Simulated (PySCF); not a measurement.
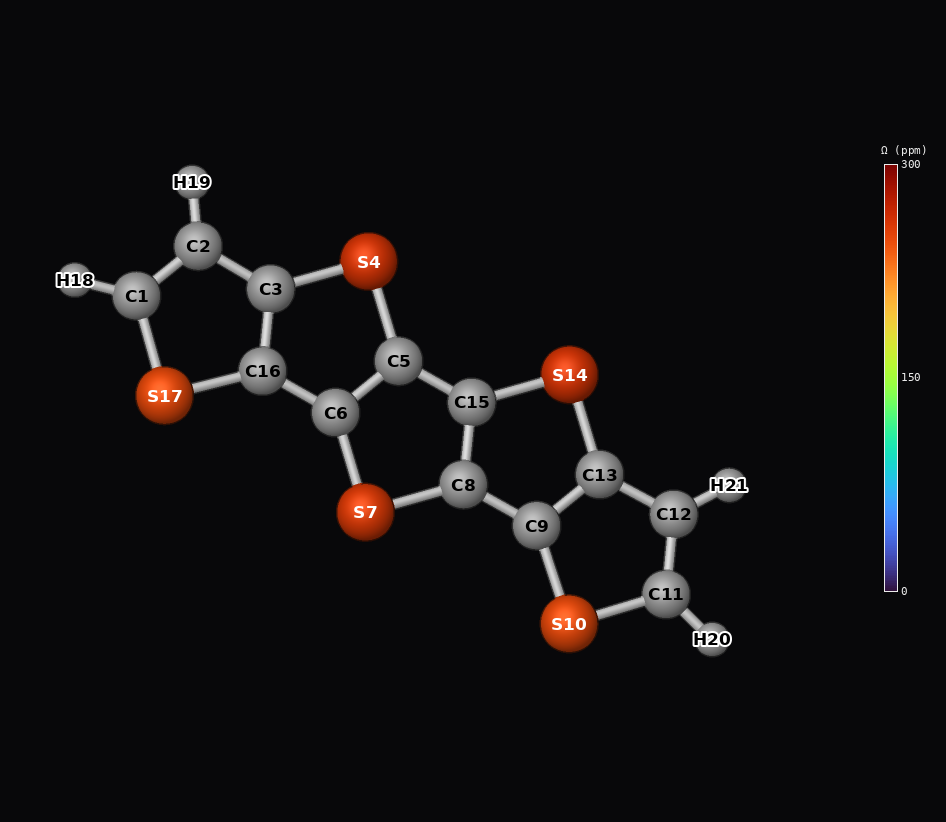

The S atoms are coloured by the span of their shielding tensor. Computed geometry: GFN2-xTB optimisation. No frequency run is at hand to confirm it as a minimum. Level of theory: GIAO KT3/pcSseg-1 NMR shielding, non-relativistic, gas phase (PySCF 2.14.0). Principal shieldings σ11 ≤ σ22 ≤ σ33, span Ω = σ33 − σ11, skew κ = 3(σiso − σ22)/Ω.

Give the shielding tensors of the S atoms.

| atom | σ11 | σ22 | σ33 | σiso | Ω | κ |
| --- | --- | --- | --- | --- | --- | --- |
| S4, S14 | 215.0 | 424.1 | 474.6 | 371.2 | 259.7 | −0.61 |
| S7 | 220.0 | 426.4 | 476.1 | 374.2 | 256.1 | −0.61 |
| S10, S17 | 215.8 | 374.5 | 463.3 | 351.2 | 247.4 | −0.28 |

Shieldings and span in ppm.

Time and hardware: the KT3/pcSseg-1 NMR shielding run behind this (21 atoms in its input) took 42 s of wall time on one thread of Arm Neoverse N1, with a peak memory of 0.58 GiB. The host was shared, so the time is rough.
